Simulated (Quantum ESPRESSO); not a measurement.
# Band gap under strain: honeycomb GaAs monolayer

Runs of a honeycomb GaAs monolayer, by RPBE in Quantum ESPRESSO; each point is a run of its own.

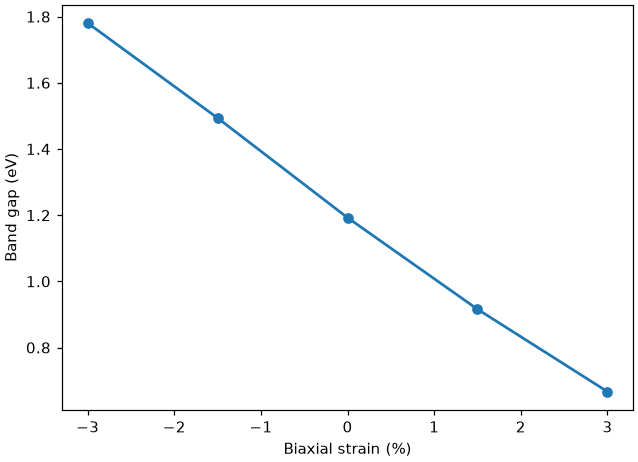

The gap is 1.19 eV in the starting cell, from which the strain counts, 1.78 eV at −3 % and 0.67 eV at +3 %. Among these cells the one at +1.5 % has the lowest energy, so the starting cell isn't quite the equilibrium of this functional. The gaps are taken between the mesh's k-points, so a finer mesh can make them a little smaller.

Unless a measurement is named, the values are calculated.

Measured cost: 3.1 min on 2 MPI ranks of Intel Xeon 6975P-C (Granite Rapids), shared host (Quantum ESPRESSO, whole script of 5 runs, RPBE, GaAs, k-mesh 12×12×1, cutoff 40 Ry).

[This study's Quantum ESPRESSO runs used version 7.5.]
